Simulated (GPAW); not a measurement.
# Deformation density of CdI₂

CdI₂, trigonal, space group P3̄m1 (No. 164), with a = 4.344 Å and c = 7.718 Å. Plotted is the PBE density from GPAW (a 450 eV cutoff and 5 × 5 × 3 k-points) minus the superposed densities of free spherical atoms, in a plane that holds the shortest I–Cd distance. The geometry is the one relaxed with PBE. Red marks more electrons than in the free atoms, blue fewer; grey discs hide the 0.65 Å about each nucleus in or near the plane.

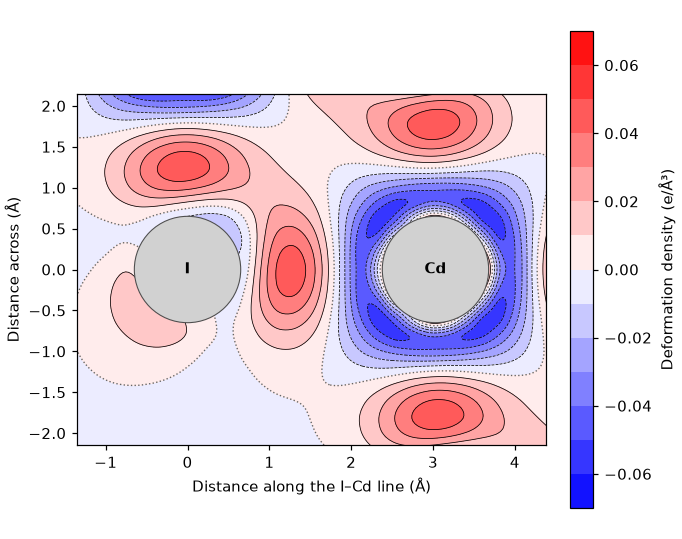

I and Cd are 3.03 Å apart. Halfway between them the deformation density is 0.037 e/Å³. Summed over the region nearest to each atom, the charges are I −0.16 e and Cd +0.32 e (positive: electrons lost). In the whole cell, more than half an ångström from the nuclei, the deformation density runs from −0.071 to 0.095 e/Å³.

Unless a measurement is named, the values are calculated.

Run time: 22 s on 1 thread of Intel Xeon at 2.80GHz (Skylake/Cascade Lake), shared host (GPAW, SCF and density, PBE, CdI2, 3 atoms, k-mesh 5×5×3, cutoff 450 eV).
